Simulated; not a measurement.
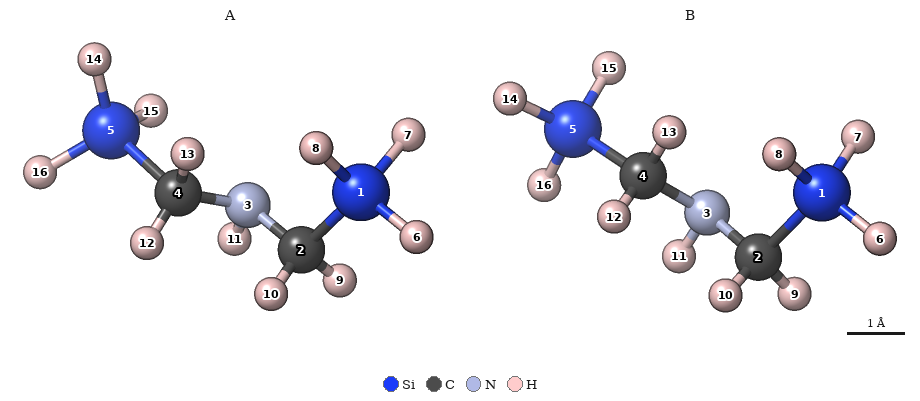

Two geometries of C$_{2}$H$_{11}$NSi$_{2}$, drawn at one scale. One is the start of a relaxation, the other its converged end. Style: ball-and-stick. Shown at a tilt.

Computed with an electronic-structure code, RKS r2SCAN/STO-3G. Settings: no spin polarisation; force threshold 0.015 eV/Å; at most 40 steps.

Which of the two is the end point?

Structure B is the relaxed one. The run was meant to prepare an end point of a later path (torsion) calculation, from a guessed geometry; whether the relaxed structure still is that end point isn't judged here. The atom that moves furthest after the best rigid fit is H14 (1.04 Å). By element the largest moves are H 1.04 Å, C 0.31 Å, N 0.14 Å, Si 0.07 Å. Near-neighbour distances that change, for instance: N3–C4 1.440 → 1.524 Å, Si1–H7 1.519 → 1.445 Å, Si1–C2 1.824 → 1.891 Å, Si5–H15 1.509 → 1.444 Å. Bond angles that change, for instance: Si5–C4–H13 101.5° → 109.7°, C2–Si1–H6 113.9° → 108.5°, H12–C4–H13 111.2° → 106.4°. Among other motions, groups turn about C4–Si5 by about 60°. After 21 accepted moves (22 points after the start) the energy has fallen by 0.737 eV. The largest force component goes from 4.5 to 0.0055 eV/Å. The line search rejected the trial step at point 12 of the run, counted from 0. Cost: 2.2 min on 1 thread of Intel(R) Xeon(R) Processor @ 2.70GHz, on a shared host, peak memory 0.17 GiB.

Limits of the set-up: STO-3G is a minimal basis, so the numbers are rough.
